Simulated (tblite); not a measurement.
Run report: C4H7NO4Si, frequency calculation

C4H7NO4Si, computed with GFN2-xTB harmonic vibrations, gas phase (tblite 0.8.0).

It belongs to a series of runs on one base structure; here: H on C replaced by OCHO.

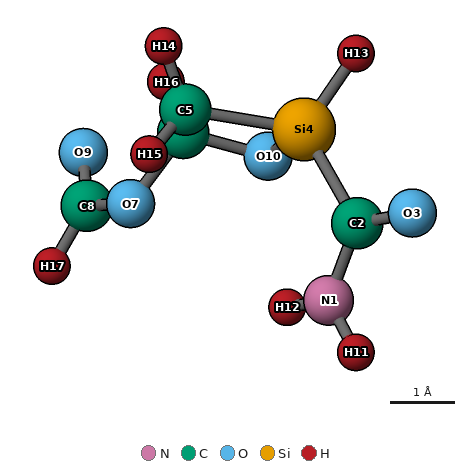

*The structure as given in the input (ball-and-stick view, seen at a tilt; atoms are numbered from 1 in the order of the input).*

**The input**
```
{"job": {"kind": "ir", "xc": "GFN2-xTB", "basis": "xTB"}, "charge": 0, "multiplicity": 1}
N     -2.175564     1.104277    -1.512087
C     -2.379476    -0.223129    -1.384079
O     -3.449959    -0.746932    -1.612736
Si    -0.866792    -1.242442    -0.785267
C     -0.056238    -0.895265     0.913069
C      1.118216    -0.415359     0.066879
O      1.438265     0.940065     0.325944
C      2.714199     1.307701     0.281956
O      3.662522     0.610538     0.098994
O      0.578149    -0.522277    -1.231064
H     -2.917890     1.689395    -1.866350
H     -1.256356     1.497923    -1.405833
H     -0.922388    -2.647294    -1.162261
H      0.183276    -1.731985     1.558080
H     -0.466412    -0.086764     1.510345
H      2.026665    -1.020936     0.138354
H      2.762785     2.394513     0.467958
```

The first line tells a small driver script what to run in tblite; the rest is the geometry in Å.

Hardware: 1 CPU thread, shared host.

Launch command:
```bash
OMP_NUM_THREADS=1 python <driver script> task.json out
```

**Log**
```
mode    cm-1     km/mol
  1      27.2      6.07
  2      31.1      0.66
  3      38.6      9.85
  4     110.2      2.58
  5     129.1     14.96
  6     202.4      8.63
  7     243.1     13.69
  8     309.3      7.06
  9     361.8     16.10
 10     383.9    127.88
 11     414.3     13.70
 12     449.1     33.89
 13     475.0     15.15
 14     550.6     46.57
 15     593.0     97.33
 16     626.4      5.37
 17     643.0     31.30
 18     687.6     76.22
 19     715.8     94.88
 20     739.9    113.50
 21     750.0    115.36
 22     864.6    179.29
 23     915.3     77.43
 24     941.3     11.92
 25    1013.2    158.65
 26    1039.3     25.54
 27    1075.4     46.89
 28    1119.3     53.79
 29    1142.4    317.13
 30    1163.3      3.67
 31    1245.8     20.35
 32    1265.7     90.36
 33    1308.3      7.17
 34    1355.4     32.15
 35    1437.6     12.07
 36    1445.6     79.06
 37    1723.1    457.45
 38    1805.0    510.84
 39    2338.7    254.83
 40    2825.1     86.19
 41    2942.4     25.45
 42    3032.1      7.37
 43    3050.8     16.88
 44    3425.6      9.77
 45    3511.8     12.28
```

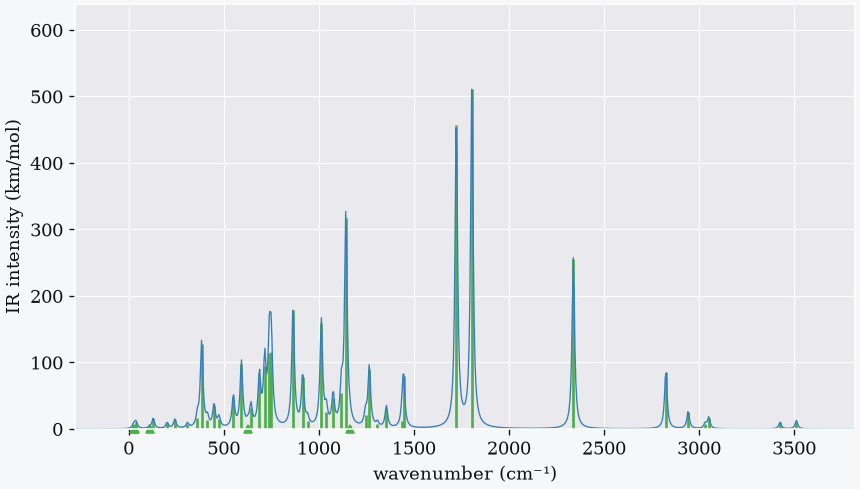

*Harmonic infrared spectrum, unscaled: sticks (degenerate modes added up, dark ones marked on the axis) with a Lorentzian envelope of 16 cm⁻¹ full width, scaled to the tallest stick.*

45 modes from 27 to 3512 cm⁻¹, none imaginary. The strongest line is at 1805 cm⁻¹ (511 km/mol).

**Key numbers**

| quantity | value |
| --- | --- |
| outcome | converged |
| total energy | −899.7624 eV |
| zero-point energy | 72.1480 kcal/mol |
| wall time | 2.1 s |
| peak memory | 0.18 GiB |

Hardware: one thread of Intel Xeon at 2.5 GHz. The machine was shared with other jobs.
